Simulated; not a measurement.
# Sn2Pd: one candidate structure, part 2 of 4

Where does Sn2Pd go from the start given, cadmium chloride type (R-3m, No. 166)?

DFT PBE, scalar-relativistic, plane waves, PAW. The steps go on from the part before.

## 3. Coarse relaxation

input.yaml: that of step 2 with these lines changed.

```diff
@@ -22 +22,6 @@
   eigenvalues: true
+relax:
+  adjacent_minimum: "off"
+  f_tol: 0.04
+  max_steps: 70
+  cell: { stress_tol: 0.4 }
```

On the command line:

```
$ dft run input.yaml --threads 1 --pin off --max-ram 2560MiB --backend cpu --events-out ev --progress --plain --runs-dir out
```

The log of the run:

```text
Warning: RAYON_NUM_THREADS=1 ignored (pool sized by the plan → 1); use --threads N
basis.fft_grid_basis auto: the FFT boxes are laid along the combinations [[1, 0, -1], [0, 1, -1], [0, 0, 1]] of the cell's own vectors, 3.732, 3.732 and 6.033 Å long. The dense box has 25×25×45 points. Along the cell's own vectors, as sized, it would have 45×45×45, 3.24 times as many. Of the 12 symmetry operations that the crystal satisfies within crystal.symmetry.tolerance (time reversal apart; of a slab, those that keep its plane) the dense box along the cell's own vectors carries 12, and the one as laid loses 8 of those. basis.fft_grid_basis: typed keeps the cell's own vectors: state it where this run's energies or levels are differenced outside the engine with another run's, or held beside a run that keeps those vectors.
Engine: dft, x86_64-unknown-linux-gnu
Pseudopotentials: kind: paw
Pseudopotential: Sn, paw, valence charge 14, recommended cutoff 420 eV (normal), Sn.paw
Pseudopotential: Pd, paw, valence charge 18, recommended cutoff 420 eV (normal), Pd.paw
Functional definition: PBE
  parameter kappa = 0.804
  parameter beta = 0.06672455060314922
  exchange = pbe_x(kappa = kappa, mu = beta*pi^2/3)
  correlation = pbe_c(beta = beta)
Crystal: 3 atoms, lattice volume = 67.953 Å³
Basis set: ecut = 420 eV, 1309 PW (Γ), FFT grids on a1−a3, a2−a3, a3, exchange–correlation on 50×50×90 points (8 copies of the dense FFT grid, shifted against one another)
Bands: 28, of which v1, the nominal top of the filled ones, is band 23 counted from 1 (22 counted from 0)
Symmetry: 12 space group operations
Space group: R-3m (ITA 166), of the structure as read, at distance tolerance 4.1e-5 Å
k-points: 32 of 216
Non-local potential: Sn, projectors of the file, l = 0: 2, l = 1: 2, l = 2: 2, l = 3: 2
Non-local potential: Pd, projectors of the file, l = 0: 2, l = 1: 2, l = 2: 2, l = 3: 1
PAW form: soft (Blöchl's): semilocal exchange-correlation on the pseudo side does not see the compensation charge
PAW one-centre angular grid: Sn, 590 points (default); XC on 64 Gauss nodes
PAW one-centre angular grid: Pd, 590 points (default); XC on 64 Gauss nodes
Initial density: superposition of atomic densities (neutral atoms: chi_scale 0, normalization atom), corrected by the library's trained network
Initial wavefunctions: pseudopotential atomic-orbital guess
Functional: x = pbe(κ = 0.804, μ = 0.2195149727645171), c = pbe(β = 0.06672455060314922)
SCF iter   1: F=—  HF=-19021.114427 eV  |F-HF|=—  |Δ(HF+E_count)|=         —  Δρ=4.01e-3  dr2=2.64e-2  ethr=1.77e-3  ⟨swp⟩=6.5  Hψ=4061  notcnv=0
preconditioner: auto → Kerker (q_TF=auto, 2.557 Å⁻¹)  [metal: Δε(μ)=0.067 eV  Ē_g=17.002 eV  σ=0.100 eV  W_gap=0.36  n_scr=22 (ndim 8)  ℏωp=27.8 eV  f_vac=0.005  D(μ)=2.18/eV (n_scr^D=16)]
SCF iter   2: F=—  HF=-19021.111619 eV  |F-HF|=—  |Δ(HF+E_count)|=   2.81e-3  Δρ=2.03e-3  dr2=7.29e-3  ethr=5.74e-5  ⟨swp⟩=1.3  Hψ=1174  notcnv=0
SCF iter   3: F=—  HF=-19021.110531 eV  |F-HF|=—  |Δ(HF+E_count)|=   1.09e-3  Δρ=9.90e-4  dr2=2.82e-3  ethr=1.59e-5  ⟨swp⟩=1.1  Hψ=877  notcnv=0
SCF iter   4: F=—  HF=-19021.109989 eV  |F-HF|=—  |Δ(HF+E_count)|=   5.43e-4  Δρ=3.77e-4  dr2=1.79e-4  ethr=6.14e-6  ⟨swp⟩=1.9  Hψ=947  notcnv=0
SCF iter   5: F=—  HF=-19021.109980 eV  |F-HF|=—  |Δ(HF+E_count)|=   8.78e-6  Δρ=1.23e-4  dr2=1.51e-5  ethr=3.89e-7  ⟨swp⟩=2.0  Hψ=1074  notcnv=0
SCF iter   6: F=—  HF=-19021.109979 eV  |F-HF|=—  |Δ(HF+E_count)|=   6.80e-7  Δρ=4.07e-5  dr2=1.74e-6  ethr=3.28e-8  ⟨swp⟩=2.9  Hψ=1490  notcnv=0
SCF iter   7: F=—  HF=-19021.109980 eV  |F-HF|=—  |Δ(HF+E_count)|=   3.32e-7  Δρ=1.21e-5  dr2=1.42e-7  ethr=3.79e-9  ⟨swp⟩=2.0  Hψ=1129  notcnv=0
SCF iter   8: F=-19021.109980 eV  HF=-19021.109980 eV  |F-HF|=1.96e-9  |Δ(HF+E_count)|=   4.15e-8  Δρ=3.63e-6  dr2=1.17e-8  ethr=2.17e-10  ⟨swp⟩=7.6  Hψ=3541  notcnv=0
SCF 1 converged in 8 iterations: F = -19021.109980 eV  dr2 = 1.17e-8
relax step   1: F+E_penalty+E_count = -19021.10997968 eV  Δ(F+E_penalty+E_count) = +0.000e0 eV  max|allowed force component| = 2.269e0 eV/Å  Δτ_max = 0.0000 Å  P = +14.755 GPa  Ω = 67.953 Å³  (8 SCF iters, dr2 threshold 1.00e-7 eV, accepted)
Crystal: 3 atoms, lattice volume = 73.537 Å³
Basis set: ecut = 420 eV, 1441 PW (Γ), FFT grids on a1−a3, a2−a3, a3, exchange–correlation on 50×50×90 points (8 copies of the dense FFT grid, shifted against one another)
Initial density: handed on by an earlier stage of this run
Initial wavefunctions: those handed on with the density
iter 1 solved again at ethr=3.33e-4 eV; its pass at ethr=3.10e-3 eV (dr2=1.53e-1 eV) is discarded
SCF iter   1: F=—  HF=-19021.771911 eV  |F-HF|=—  |Δ(HF+E_count)|=         —  Δρ=1.40e-2  dr2=1.55e-1  ethr=3.33e-4  ⟨swp⟩=1.0  Hψ=5117  notcnv=0
preconditioner: auto → Kerker (q_TF=auto, 2.523 Å⁻¹)  [metal: Δε(μ)=0.040 eV  Ē_g=16.387 eV  σ=0.100 eV  W_gap=0.22  n_scr=22 (ndim 8)  ℏωp=26.7 eV  f_vac=0.000  D(μ)=2.32/eV (n_scr^D=22)]
SCF iter   2: F=—  HF=-19021.744094 eV  |F-HF|=—  |Δ(HF+E_count)|=   2.78e-2  Δρ=5.93e-3  dr2=1.12e-2  ethr=3.33e-4  ⟨swp⟩=2.0  Hψ=1267  notcnv=0
SCF iter   3: F=—  HF=-19021.744234 eV  |F-HF|=—  |Δ(HF+E_count)|=   1.40e-4  Δρ=2.94e-3  dr2=2.69e-3  ethr=2.44e-5  ⟨swp⟩=2.2  Hψ=1820  notcnv=0
SCF iter   4: F=—  HF=-19021.744861 eV  |F-HF|=—  |Δ(HF+E_count)|=   6.28e-4  Δρ=1.01e-3  dr2=5.24e-4  ethr=5.86e-6  ⟨swp⟩=2.1  Hψ=1502  notcnv=0
SCF iter   5: F=—  HF=-19021.744929 eV  |F-HF|=—  |Δ(HF+E_count)|=   6.75e-5  Δρ=2.15e-4  dr2=8.01e-5  ethr=1.14e-6  ⟨swp⟩=2.5  Hψ=1475  notcnv=0
SCF iter   6: F=—  HF=-19021.744924 eV  |F-HF|=—  |Δ(HF+E_count)|=   5.40e-6  Δρ=5.11e-5  dr2=9.00e-6  ethr=1.74e-7  ⟨swp⟩=1.8  Hψ=910  notcnv=0
SCF iter   7: F=—  HF=-19021.744922 eV  |F-HF|=—  |Δ(HF+E_count)|=   1.22e-6  Δρ=1.67e-5  dr2=3.73e-7  ethr=1.96e-8  ⟨swp⟩=2.0  Hψ=1092  notcnv=0
SCF iter   8: F=-19021.744922 eV  HF=-19021.744922 eV  |F-HF|=1.62e-9  |Δ(HF+E_count)|=   7.43e-8  Δρ=4.44e-6  dr2=2.45e-8  ethr=6.52e-10  ⟨swp⟩=7.3  Hψ=3728  notcnv=0
SCF 2 converged in 8 iterations: F = -19021.744922 eV  dr2 = 2.45e-8
relax step   2: F+E_penalty+E_count = -19021.74492239 eV  Δ(F+E_penalty+E_count) = -6.349e-1 eV  max|allowed force component| = 1.468e-2 eV/Å  Δτ_max = 0.1948 Å  P = -0.137 GPa  Ω = 73.537 Å³  energy of the carried Pulay correction = -2.620e-3 eV  (8 SCF iters, dr2 threshold 3.00e-7 eV, accepted)
Crystal: 3 atoms, lattice volume = 73.014 Å³
iter 1 solved again at ethr=9.72e-6 eV; its pass at ethr=3.10e-3 eV (dr2=4.47e-3 eV) is discarded
SCF iter   1: F=—  HF=-19021.762647 eV  |F-HF|=—  |Δ(HF+E_count)|=         —  Δρ=2.00e-3  dr2=4.27e-3  ethr=9.72e-6  ⟨swp⟩=2.0  Hψ=4870  notcnv=0
preconditioner: auto → Kerker (q_TF=auto, 2.526 Å⁻¹)  [metal: Δε(μ)=0.077 eV  Ē_g=16.389 eV  σ=0.100 eV  W_gap=0.40  n_scr=22 (ndim 8)  ℏωp=26.8 eV  f_vac=0.000  D(μ)=1.55/eV (n_scr^D=8)]
SCF iter   2: F=—  HF=-19021.762139 eV  |F-HF|=—  |Δ(HF+E_count)|=   5.08e-4  Δρ=1.07e-3  dr2=7.05e-4  ethr=9.28e-6  ⟨swp⟩=1.5  Hψ=918  notcnv=0
SCF iter   3: F=—  HF=-19021.762090 eV  |F-HF|=—  |Δ(HF+E_count)|=   4.98e-5  Δρ=4.83e-4  dr2=2.36e-4  ethr=1.53e-6  ⟨swp⟩=2.0  Hψ=1451  notcnv=0
SCF iter   4: F=—  HF=-19021.762080 eV  |F-HF|=—  |Δ(HF+E_count)|=   9.89e-6  Δρ=9.56e-5  dr2=6.32e-6  ethr=5.13e-7  ⟨swp⟩=1.5  Hψ=931  notcnv=0
SCF iter   5: F=—  HF=-19021.762081 eV  |F-HF|=—  |Δ(HF+E_count)|=   1.41e-6  Δρ=2.64e-5  dr2=6.47e-7  ethr=1.37e-8  ⟨swp⟩=2.0  Hψ=1131  notcnv=0
SCF iter   6: F=-19021.762081 eV  HF=-19021.762081 eV  |F-HF|=8.95e-8  |Δ(HF+E_count)|=   2.30e-9  Δρ=1.04e-5  dr2=1.71e-7  ethr=6.52e-10  ⟨swp⟩=5.8  Hψ=3521  notcnv=0
SCF 3 converged in 6 iterations: F = -19021.762081 eV  dr2 = 1.71e-7
relax step   3: F+E_penalty+E_count = -19021.76208110 eV  Δ(F+E_penalty+E_count) = -1.716e-2 eV  max|allowed force component| = 3.058e-2 eV/Å  Δτ_max = 0.0171 Å  P = -0.251 GPa  Ω = 73.014 Å³  energy of the carried Pulay correction = -2.384e-3 eV  (6 SCF iters, dr2 threshold 3.00e-7 eV, accepted)
Crystal: 3 atoms, lattice volume = 72.529 Å³
Basis set: ecut = 420 eV, 1435 PW (Γ), FFT grids on a1−a3, a2−a3, a3, exchange–correlation on 50×50×90 points (8 copies of the dense FFT grid, shifted against one another)
iter 1 solved again at ethr=9.07e-6 eV; its pass at ethr=3.10e-3 eV (dr2=4.17e-3 eV) is discarded
SCF iter   1: F=—  HF=-19021.782705 eV  |F-HF|=—  |Δ(HF+E_count)|=         —  Δρ=2.05e-3  dr2=3.95e-3  ethr=9.07e-6  ⟨swp⟩=1.9  Hψ=4984  notcnv=0
preconditioner: auto → Kerker (q_TF=auto, 2.529 Å⁻¹)  [metal: Δε(μ)=0.075 eV  Ē_g=16.407 eV  σ=0.100 eV  W_gap=0.40  n_scr=22 (ndim 8)  ℏωp=26.9 eV  f_vac=0.000  D(μ)=1.29/eV (n_scr^D=2)]
SCF iter   2: F=—  HF=-19021.782312 eV  |F-HF|=—  |Δ(HF+E_count)|=   3.93e-4  Δρ=1.16e-3  dr2=8.02e-4  ethr=8.58e-6  ⟨swp⟩=1.2  Hψ=901  notcnv=0
SCF iter   3: F=—  HF=-19021.782276 eV  |F-HF|=—  |Δ(HF+E_count)|=   3.62e-5  Δρ=5.01e-4  dr2=2.67e-4  ethr=1.74e-6  ⟨swp⟩=2.0  Hψ=1494  notcnv=0
SCF iter   4: F=—  HF=-19021.782261 eV  |F-HF|=—  |Δ(HF+E_count)|=   1.48e-5  Δρ=1.02e-4  dr2=6.94e-6  ethr=5.80e-7  ⟨swp⟩=1.7  Hψ=944  notcnv=0
SCF iter   5: F=—  HF=-19021.782263 eV  |F-HF|=—  |Δ(HF+E_count)|=   1.41e-6  Δρ=2.55e-5  dr2=6.79e-7  ethr=1.51e-8  ⟨swp⟩=2.0  Hψ=1154  notcnv=0
SCF iter   6: F=-19021.782262 eV  HF=-19021.782263 eV  |F-HF|=8.73e-8  |Δ(HF+E_count)|=   2.40e-8  Δρ=1.09e-5  dr2=1.75e-7  ethr=6.52e-10  ⟨swp⟩=5.9  Hψ=3705  notcnv=0
SCF 4 converged in 6 iterations: F = -19021.782262 eV  dr2 = 1.75e-7
relax step   4: F+E_penalty+E_count = -19021.78226248 eV  Δ(F+E_penalty+E_count) = -2.018e-2 eV  max|allowed force component| = 1.072e-2 eV/Å  Δτ_max = 0.0117 Å  P = -0.365 GPa  Ω = 72.529 Å³  energy of the carried Pulay correction = -2.163e-3 eV  (6 SCF iters, dr2 threshold 3.00e-7 eV, accepted)
Crystal: 3 atoms, lattice volume = 70.140 Å³
Basis set: ecut = 420 eV, 1335 PW (Γ), FFT grids on a1−a3, a2−a3, a3, exchange–correlation on 50×50×90 points (8 copies of the dense FFT grid, shifted against one another)
iter 1 solved again at ethr=1.33e-4 eV; its pass at ethr=3.10e-3 eV (dr2=6.11e-2 eV) is discarded
SCF iter   1: F=—  HF=-19021.811451 eV  |F-HF|=—  |Δ(HF+E_count)|=         —  Δρ=6.30e-3  dr2=6.04e-2  ethr=1.33e-4  ⟨swp⟩=1.0  Hψ=5362  notcnv=0
preconditioner: auto → Resta (q_TF=auto, 2.543 Å⁻¹)  ε∞=3.7  [insulator: Δε(μ)=0.206 eV  Ē_g=16.486 eV  σ=0.100 eV  W_gap=0.56  n_scr=22 (ndim 8)  ℏωp=27.3 eV  f_vac=0.000  D(μ)=1.04/eV (n_scr^D=2)  ε∞_Penn≈3.7]
SCF iter   2: F=—  HF=-19021.804660 eV  |F-HF|=—  |Δ(HF+E_count)|=   6.79e-3  Δρ=3.20e-3  dr2=1.31e-2  ethr=1.31e-4  ⟨swp⟩=1.1  Hψ=898  notcnv=0
SCF iter   3: F=—  HF=-19021.803173 eV  |F-HF|=—  |Δ(HF+E_count)|=   1.49e-3  Δρ=5.71e-4  dr2=2.41e-4  ethr=2.84e-5  ⟨swp⟩=1.9  Hψ=984  notcnv=0
SCF iter   4: F=—  HF=-19021.803226 eV  |F-HF|=—  |Δ(HF+E_count)|=   5.26e-5  Δρ=1.12e-4  dr2=9.89e-6  ethr=5.24e-7  ⟨swp⟩=2.3  Hψ=1289  notcnv=0
SCF iter   5: F=—  HF=-19021.803228 eV  |F-HF|=—  |Δ(HF+E_count)|=   1.90e-6  Δρ=2.34e-5  dr2=4.05e-7  ethr=2.15e-8  ⟨swp⟩=2.2  Hψ=1457  notcnv=0
SCF iter   6: F=-19021.803228 eV  HF=-19021.803228 eV  |F-HF|=1.25e-8  |Δ(HF+E_count)|=   1.25e-7  Δρ=5.16e-6  dr2=2.82e-8  ethr=6.52e-10  ⟨swp⟩=6.6  Hψ=3884  notcnv=0
SCF 5 converged in 6 iterations: F = -19021.803228 eV  dr2 = 2.82e-8
relax step   5: F+E_penalty+E_count = -19021.80322795 eV  Δ(F+E_penalty+E_count) = -2.097e-2 eV  max|allowed force component| = 6.132e-2 eV/Å  Δτ_max = 0.0448 Å  P = -0.034 GPa  Ω = 70.140 Å³  energy of the carried Pulay correction = -1.051e-3 eV  (6 SCF iters, dr2 threshold 3.00e-7 eV, accepted)
Crystal: 3 atoms, lattice volume = 70.908 Å³
Basis set: ecut = 420 eV, 1371 PW (Γ), FFT grids on a1−a3, a2−a3, a3, exchange–correlation on 50×50×90 points (8 copies of the dense FFT grid, shifted against one another)
iter 1 solved again at ethr=1.22e-5 eV; its pass at ethr=3.10e-3 eV (dr2=5.62e-3 eV) is discarded
SCF iter   1: F=—  HF=-19021.804467 eV  |F-HF|=—  |Δ(HF+E_count)|=         —  Δρ=1.85e-3  dr2=5.66e-3  ethr=1.22e-5  ⟨swp⟩=1.2  Hψ=5109  notcnv=0
preconditioner: auto → Kerker (q_TF=auto, 2.538 Å⁻¹)  [metal: Δε(μ)=0.062 eV  Ē_g=16.472 eV  σ=0.100 eV  W_gap=0.31  n_scr=22 (ndim 8)  ℏωp=27.2 eV  f_vac=0.000  D(μ)=1.65/eV (n_scr^D=10)]
SCF iter   2: F=—  HF=-19021.803825 eV  |F-HF|=—  |Δ(HF+E_count)|=   6.41e-4  Δρ=1.02e-3  dr2=1.17e-3  ethr=1.22e-5  ⟨swp⟩=1.0  Hψ=897  notcnv=0
SCF iter   3: F=—  HF=-19021.803684 eV  |F-HF|=—  |Δ(HF+E_count)|=   1.41e-4  Δρ=4.28e-4  dr2=4.13e-4  ethr=2.55e-6  ⟨swp⟩=1.3  Hψ=1080  notcnv=0
SCF iter   4: F=—  HF=-19021.803631 eV  |F-HF|=—  |Δ(HF+E_count)|=   5.27e-5  Δρ=1.15e-4  dr2=1.61e-5  ethr=8.97e-7  ⟨swp⟩=1.9  Hψ=972  notcnv=0
SCF iter   5: F=—  HF=-19021.803632 eV  |F-HF|=—  |Δ(HF+E_count)|=   1.04e-6  Δρ=3.64e-5  dr2=1.84e-6  ethr=3.50e-8  ⟨swp⟩=2.0  Hψ=1069  notcnv=0
SCF iter   6: F=—  HF=-19021.803632 eV  |F-HF|=—  |Δ(HF+E_count)|=   2.05e-7  Δρ=1.62e-5  dr2=4.67e-7  ethr=4.00e-9  ⟨swp⟩=2.4  Hψ=1493  notcnv=0
SCF iter   7: F=-19021.803632 eV  HF=-19021.803632 eV  |F-HF|=1.86e-9  |Δ(HF+E_count)|=   3.89e-8  Δρ=3.54e-6  dr2=1.09e-8  ethr=5.11e-10  ⟨swp⟩=5.8  Hψ=3547  notcnv=0
SCF 6 converged in 7 iterations: F = -19021.803632 eV  dr2 = 1.09e-8
relax step   6: F+E_penalty+E_count = -19021.80363210 eV  Δ(F+E_penalty+E_count) = -4.041e-4 eV  max|allowed force component| = 2.232e-2 eV/Å  Δτ_max = 0.0196 Å  P = -0.122 GPa  Ω = 70.908 Å³  energy of the carried Pulay correction = -1.413e-3 eV  (7 SCF iters, dr2 threshold 2.35e-7 eV, accepted)
Initial wavefunctions: pseudopotential atomic-orbital guess (no wavefunctions were taken with the density)
iter 1 solved again at ethr=6.22e-8 eV; its pass at ethr=3.10e-3 eV (dr2=2.86e-5 eV) is discarded
SCF iter   1: F=—  HF=-19021.805807 eV  |F-HF|=—  |Δ(HF+E_count)|=         —  Δρ=2.24e-4  dr2=2.26e-6  ethr=6.22e-8  ⟨swp⟩=3.9  Hψ=6234  notcnv=0
preconditioner: auto → Kerker (q_TF=auto, 2.538 Å⁻¹)  [metal: Δε(μ)=0.076 eV  Ē_g=16.469 eV  σ=0.100 eV  W_gap=0.37  n_scr=22 (ndim 8)  ℏωp=27.2 eV  f_vac=0.000  D(μ)=1.57/eV (n_scr^D=2)]
SCF iter   2: F=—  HF=-19021.805894 eV  |F-HF|=—  |Δ(HF+E_count)|=   8.74e-5  Δρ=1.15e-4  dr2=8.70e-7  ethr=4.92e-9  ⟨swp⟩=2.9  Hψ=1655  notcnv=0
SCF iter   3: F=—  HF=-19021.805922 eV  |F-HF|=—  |Δ(HF+E_count)|=   2.73e-5  Δρ=2.84e-5  dr2=1.90e-7  ethr=1.89e-9  ⟨swp⟩=2.0  Hψ=1178  notcnv=0
SCF iter   4: F=—  HF=-19021.805923 eV  |F-HF|=—  |Δ(HF+E_count)|=   9.74e-7  Δρ=2.95e-6  dr2=3.01e-9  ethr=4.13e-10  ⟨swp⟩=2.0  Hψ=1589  notcnv=0
SCF iter   5: F=-19021.805923 eV  HF=-19021.805923 eV  |F-HF|=8.73e-11  |Δ(HF+E_count)|=   2.44e-9  Δρ=8.74e-7  dr2=8.48e-10  ethr=4.17e-12  ⟨swp⟩=5.6  Hψ=3328  notcnv=0
SCF 7 converged in 5 iterations: F = -19021.805923 eV  dr2 = 8.48e-10
relax step   7: F+E_penalty+E_count = -19021.80592255 eV  Δ(F+E_penalty+E_count) = -2.290e-3 eV  max|allowed force component| = 2.057e-2 eV/Å  Δτ_max = 0.0000 Å  P = -0.111 GPa  Ω = 70.908 Å³  stress off target by 2.09e-1 GPa  SCF on the basis re-selected at this cell (its energy is not comparable with the rows above)  (5 SCF iters)
basis re-selected at this cell: Δ(F+E_penalty+E_count) = -2.290e-3 eV, ΔP = +0.011 GPa vs the last step (what re-selecting the basis moved, of the pressure what is left beyond the Pulay correction that the steps carried, after the strain that the cell walked since its last selection, with what the two solves' SCF thresholds leave and, on support functions, any second-order correction that the steps lacked; it is no measure of the basis error at this ecutwfc). This SCF's stress stands 2.09e-1 GPa from its target on what of the cell is left free (relax.cell.stress_tol is 4.00e-1 GPa) and its largest allowed force component is 2.06e-2 eV/Å (relax.f_tol is 4.00e-2 eV/Å): within both
SCF converged after 5 iterations
Free energy (F): -19021.805923 eV
Harris-Foulkes:  -19021.805923 eV  (|F-HF|=8.73e-11)
Internal energy: -19021.798076 eV  (E = F + TS)
E sigma→0 (E₀):  -19021.801999 eV
Entropy (-TS):   -0.007846 eV (-2.615 meV/atom)
Fermi energy:    12.368327 eV
--- Per-component energies (eV) ---
  E_band       = -398.544777
  E_kinetic    = 887.982416
  E_local      = -4316.357670  (includes V_loc(G=0)·N_el)
  E_nonlocal   = 152.503151
  E_hartree    = 2160.749926
  E_xc         = -934.034944
  E_vxc        = -403.882124  (∫ρ·V_xc dr)
  E_paw        = -12022.969718  (= ΣΔE_a)
  E_vpaw       = -1040.288732  (= ΣTr[D̂ρ^β])
  E_aug_tail   = 0.000209  (compensation charges beyond the density's cutoff)
  E_ewald      = -4949.671446
  E_smearing   = -0.007846  (= −TS)
  E_closure    = 0.000000  (closes the sum)
  Σ components = -19021.805923   (vs F -19021.805923, Δ=0.00e0)
--- Forces (eV/Å), atoms counted from 1 ---
  atom   1  Sn    -0.00000000     0.00000000     0.02056976
  atom   2  Sn     0.00000000     0.00000000    -0.02056976
  atom   3  Pd     0.00000000     0.00000000    -0.00000000
  max |Σ_I F_I| component: 1.39e-17 eV/Å
--- Stress (GPa, compression-positive) ---
       -0.209065      -0.000000       0.000000
       -0.000000      -0.209065      -0.000000
        0.000000      -0.000000       0.084881
  P = ⅓ Tr σ = -0.1111 GPa (-1.111 kbar)
--- Band table (eV; the first three rows and the last of 32) ---
  k-point 0: bands = ["-72.1436", "-37.9716", "-37.8584", "-37.8584", "-9.1127", "-9.1127", "-9.1105", "-9.1105", "-9.0711", "-9.0711", "-9.0704", "-9.0536", "-8.9901", "-8.9901", "1.9237", "5.1976", "7.2659", "9.1356", "9.1356", "9.6192", "9.6192", "9.7874", "17.3598", "17.3598", "17.3907", "17.7056", "17.7056", "19.9514"]
  k-point 1: bands = ["-72.1435", "-37.9713", "-37.8613", "-37.8591", "-9.1201", "-9.1138", "-9.0996", "-9.0950", "-9.0745", "-9.0682", "-9.0520", "-9.0494", "-8.9981", "-8.9900", "2.3648", "5.3437", "7.7391", "9.0887", "9.2072", "9.5573", "9.6400", "9.9086", "14.1380", "15.6688", "16.3145", "17.0746", "17.5052", "19.1141"]
  k-point 2: bands = ["-72.1432", "-37.9707", "-37.8670", "-37.8607", "-9.1335", "-9.1141", "-9.0967", "-9.0870", "-9.0583", "-9.0571", "-9.0445", "-9.0180", "-8.9976", "-8.9894", "3.6174", "5.7873", "8.3462", "8.8704", "9.1398", "9.4752", "9.9452", "10.6281", "10.9302", "13.0581", "15.3078", "15.7500", "16.1385", "18.2264"]
  k-point 31: bands = ["-72.1436", "-37.9716", "-37.8584", "-37.8584", "-9.1181", "-9.1181", "-9.1059", "-9.1059", "-9.0783", "-9.0603", "-9.0603", "-9.0452", "-9.0003", "-9.0003", "2.6157", "3.3865", "8.7743", "9.1576", "9.1576", "9.6214", "9.6214", "11.1807", "13.5591", "16.5147", "16.5147", "18.5066", "18.5066", "20.5024"]
--- Relaxed structure (6 steps of the walk, 6 accepted, 1 SCFs on fresh bases) ---
  F+E_penalty+E_count = -19021.80592255 eV   max|allowed force component| = 2.057e-2 eV/Å   (the final SCF, on the basis selected at the relaxed cell)
  cell:  # Å, volume = 70.9075 Å³
    - [1.817546985730831, 1.0493612414764881, 6.1962721689276625]
    - [-1.817546985730831, 1.0493612414764881, 6.1962721689276625]
    - [-2.0087926649231407e-33, -2.0987224829529763, 6.1962721689276625]
  atoms:
    - { symbol: Sn, position: [0.76471703241784, 0.76471703241784, 0.76471703241784] }
    - { symbol: Sn, position: [0.23528296758216008, 0.23528296758216008, 0.23528296758216008] }
    - { symbol: Pd, position: [1.197162426290494e-18, 1.1971624262904936e-18, 1.1971624262904938e-18] }
```

Run time: 7 s. Hardware: 1 thread of AMD EPYC 9R45 (Zen 5), shared host; peak memory 0.42 GiB.

Relaxation path:

| step | E - E(step 1) (eV/cell) | largest force component (eV/Å) | pressure (GPa) | volume (Å³) |
| --- | --- | --- | --- | --- |
| 1 | 0.0000 | 2.2688 | 14.75 | 67.95 |
| 2 | -0.6349 | 0.0147 | -0.14 | 73.54 |
| 3 | -0.6521 | 0.0306 | -0.25 | 73.01 |
| 4 | -0.6723 | 0.0107 | -0.36 | 72.53 |
| 5 | -0.6932 | 0.0613 | -0.03 | 70.14 |
| 6 | -0.6937 | 0.0223 | -0.12 | 70.91 |
| 7 | -0.6959 | 0.0206 | -0.11 | 70.91 |

Step 1 is the start. Step 7 repeats the geometry before it on a plane-wave basis chosen anew for that cell, so its energy need not be comparable with the rows above.

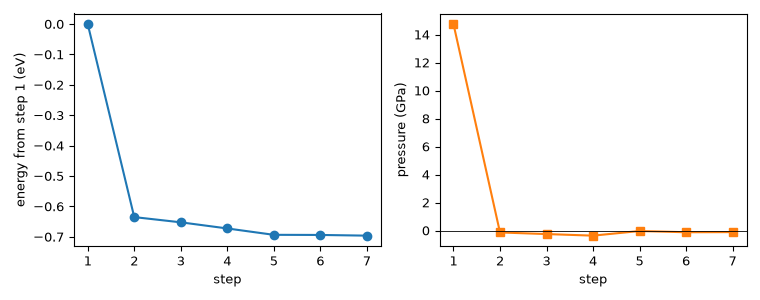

Energy and pressure along the relaxation.

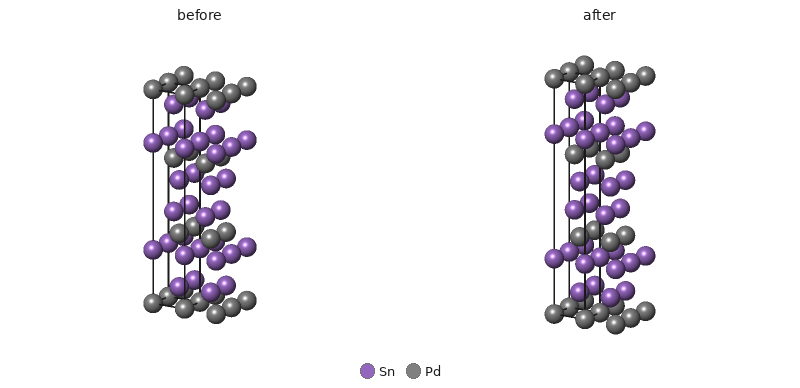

Before and after, at one scale.

Lengths and angles in the start's conventional setting:

|  | before | after | change |
| --- | --- | --- | --- |
| a (Å) | 3.732 | 3.635 | -2.6 % |
| b (Å) | 3.732 | 3.635 | -2.6 % |
| c (Å) | 16.905 | 18.589 | +10.0 % |
| volume (Å³/atom) | 22.65 | 23.64 | +4.3 % |
| shortest distance (Å) | 2.574 | 2.780 | +8.0 % |
| space group (0.01 Å) | R-3m | R-3m | same |

The run keeps the 12 symmetry operations of the start, so it could not have lowered the symmetry.

(Part 2 of 4 ends here.)
